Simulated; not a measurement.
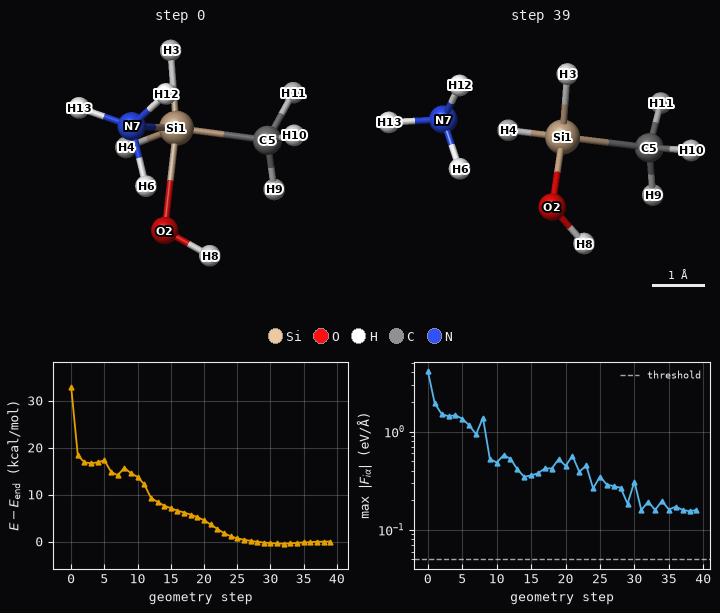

First and last geometry of a saddle-point search of CH$_{9}$NOSi, with the history of the run. The picture is a ball-and-stick view, seen at a tilt.

These are results of RKS revPBE-D4/STO-3G, not measurements.

Input file:
```yaml
crystal:
  periodic: [false, false, false]
  atoms:
    - {symbol: Si, position_ang: [-0.347763, -0.403143, 0.470624]}
    - {symbol: O, position_ang: [-1.135098, 0.865363, -0.987028]}
    - {symbol: H, position_ang: [0.230494, -1.574397, 1.239044]}
    - {symbol: H, position_ang: [-1.778536, -0.685488, 0.806950]}
    - {symbol: C, position_ang: [0.568622, 0.950755, 1.173005]}
    - {symbol: H, position_ang: [-0.322829, -0.098450, -1.616333]}
    - {symbol: N, position_ang: [0.096742, -1.143080, -1.234126]}
    - {symbol: H, position_ang: [-0.763233, 1.795170, -0.950737]}
    - {symbol: H, position_ang: [-0.111975, 1.782592, 1.209628]}
    - {symbol: H, position_ang: [1.498463, 1.144301, 0.630726]}
    - {symbol: H, position_ang: [1.051461, 0.642170, 2.194850]}
    - {symbol: H, position_ang: [1.262883, -1.225524, -1.305844]}
    - {symbol: H, position_ang: [-0.362070, -2.082482, -1.485427]}
basis:
  gaussian: {orbitals: STO-3G}
hamiltonian: {xc: {name: revPBE}, dispersion: d4}
saddle:
  f_tol: 0.05
  max_steps: 40
  mode_guess:
    - [0.1539, -0.2846, 0.0443]
    - [-0.0050, -0.0268, -0.3055]
    - [0.0457, -0.1101, 0.1579]
    - [0.0682, 0.0084, -0.0423]
    - [-0.0211, -0.0476, -0.0603]
    - [-0.3820, 0.6962, 0.2149]
    - [0.0443, -0.0378, 0.1107]
    - [0.0799, -0.0460, -0.1537]
    - [-0.0291, -0.0461, -0.0348]
    - [0.0060, -0.0055, -0.0109]
    - [-0.0273, -0.0078, -0.0398]
    - [0.0320, -0.0795, 0.0680]
    - [0.0345, -0.0128, 0.0517]
```

Launched with:
```bash
dft run in.yaml --threads 4 --pin off --events-out ev --progress --plain --max-ram 9574MiB
```

Read the history and describe the run.

The relaxation stopped without meeting its thresholds, so the last structure isn't shown to be converged. It used up its limit of 40 steps. The atom that moves furthest after the best rigid fit is H3 (1.36 Å). Largest moves by element: H 1.36 Å, N 0.95 Å, O 0.88 Å, C 0.78 Å, Si 0.54 Å. Some distances before and after: Si1–N7 1.911 → 2.922 Å, Si1–H6 2.109 → 3.000 Å, O2–H6 1.409 → 2.214 Å, Si1–O2 2.087 → 1.748 Å. Bonds break: Si1–N7 (1.91 → 2.92 Å). Bond angles that change, for instance: O2–Si1–H3 165.5° → 108.2°, O2–Si1–H4 84.9° → 114.6°, H6–N7–H13 122.8° → 99.3°. Over 39 geometry steps the energy falls by 32.9 kcal/mol. The largest force component goes from 4.1 to 0.16 eV/Å.

Limits of the set-up: STO-3G is a minimal basis, so the numbers are rough.

Timing: the run behind this (13 atoms in its input) lasted 71 s of wall time on 4 threads of Arm Neoverse V1. The host was shared with other jobs. The program was a development build.
